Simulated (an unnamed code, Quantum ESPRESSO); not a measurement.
# Ballistic conductance of 12 atomic-chain junctions in two codes

Do pwcond's layer matching and a second code's give the same conductance at the Fermi level?

**Method.** Quantum ESPRESSO 7.5 (pw.x, pwcond.x; lead and junction from one periodic cell, ewind 4 Ry, epsproj 1e-5, nz1 7) and the unnamed code (PAW) on the same atoms. Geometries are as built. G counts both spins, in G₀ = 2e²/h = 77.48 µS.

The runs side by side:

```
                                                         junction                    level of pw.x  lead channels per spin  pwcond (G₀)  unnamed (G₀)  ratio  resistance (kΩ)
                        Nb chain with a N atom on top of one atom           PBEsol, GBRV ultrasoft                    6.00         3.35         3.28   1.02             3.85
                                 Ir chain with one C atom in line              PBE, GBRV ultrasoft                    6.00         3.29         3.03   1.08             3.92
                        Pd chain with one bond drawn out by 0.6 Å              PBE, GBRV ultrasoft                    4.00         3.13         2.76   1.13             4.13
Bi chain with one atom pushed 0.5 Å aside at constant bond length  LDA, PseudoDojo norm-conserving                    3.00            3            3   1.00              4.3
Pb chain with one atom pushed 0.5 Å aside at constant bond length              LDA, GBRV ultrasoft                    3.00         2.97         2.97   1.00             4.35
                                 Ru chain with one B atom in line              PBE, GBRV ultrasoft                    6.00         2.92         2.82   1.04             4.42
                                   C2 chain between two Pd chains           PBEsol, GBRV ultrasoft                    4.00         2.91         2.82   1.03             4.43
Sb chain with one atom pushed 1.0 Å aside at constant bond length           PBEsol, GBRV ultrasoft                    3.00          2.9          2.9   1.00             4.45
                        Ga chain with one bond drawn out by 0.3 Å              PBE, GBRV ultrasoft                    3.00         2.89         2.84   1.02             4.47
Si chain with one atom pushed 0.5 Å aside at constant bond length              LDA, GBRV ultrasoft                    3.00         2.89          2.9   1.00             4.47
                        Sn chain with one bond drawn out by 0.3 Å              PBE, GBRV ultrasoft                    3.00         2.84         2.84   1.00             4.54
                                 Sn chain with one H atom in line              PBE, GBRV ultrasoft                    3.00         2.83         2.82   1.00             4.56
```

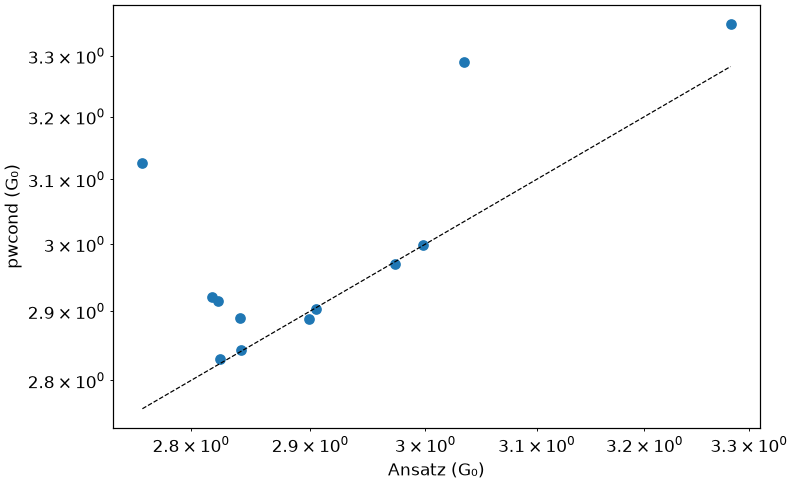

Conductance by pwcond against that by the unnamed code.

**Reading.** The conductance spans 2.83 to 3.35 G₀. The codes agree within 5 % on 10 and within 15 % on 12 of 12 junctions; the widest gap is a ratio of 1.13 (Pd chain with one bond drawn out by 0.6 Å). By hand, for the first row: R = 12.906 kΩ / 3.35 = 3.85 kΩ.

Caveats: Rows without a moment ran or ended unpolarised, and spin-orbit coupling is left out; chains of 4d and 5d metals may be magnetic. Leads are short and chains strain pwcond's reduced basis. Rows were grouped by the size of G.

Wall times in the study that this comes from, which may hold more runs than are used here, on shared hosts:

| program | run | level | formula | atoms | k-mesh | cutoff | hardware | runs | wall time |
| --- | --- | --- | --- | --- | --- | --- | --- | --- | --- |
| unnamed code | SCF and transmission | PBEsol | Nb15N; Pd7C | 16 | 1×1×4 | 420 eV | 4 threads of Arm Neoverse V2 | 2 | 77 to 86 s each |
| unnamed code | SCF and transmission | PBE | Ir14C; Pd | 14 to 15 | 1×1×4 | 420 eV | 4 threads of Arm Neoverse V1 | 2 | 59 to 62 s each |
| unnamed code | SCF and transmission | LDA | Bi; Pb | 9 to 11 | 1×1×4 | 420 eV | 4 threads of Arm Neoverse V2 | 2 | 37 to 49 s each |
| unnamed code | SCF and transmission | PBE | BRu14 | 15 | 1×1×4 | 420 eV | 4 threads of Arm Neoverse V2 | 1 | 43 s |
| unnamed code | SCF and transmission | PBEsol | Sb | 9 | 1×1×4 | 420 eV | 2 threads of Arm Neoverse V1 | 1 | 61 s |
| unnamed code | SCF and transmission | PBE | Ga; Sn10H | 10 to 11 | 1×1×4 | 420 eV | 2 threads of Arm Neoverse V2 | 2 | 51 to 65 s each |
| unnamed code | SCF and transmission | LDA | Si | 11 | 1×1×4 | 420 eV | 2 threads of Arm Neoverse V1 | 1 | 28 s |
| unnamed code | SCF and transmission | PBE | Sn | 10 | 1×1×4 | 420 eV | 4 threads of Arm Neoverse N1 | 1 | 74 s |

Each time is that of one step. Some steps read the files of earlier runs, which need not all be listed here.

[Logs are printed without paths, hosts, clocks, repeated set-up lines and the standing remarks that a program may print on its own settings, such as how far it seeks lower states.]
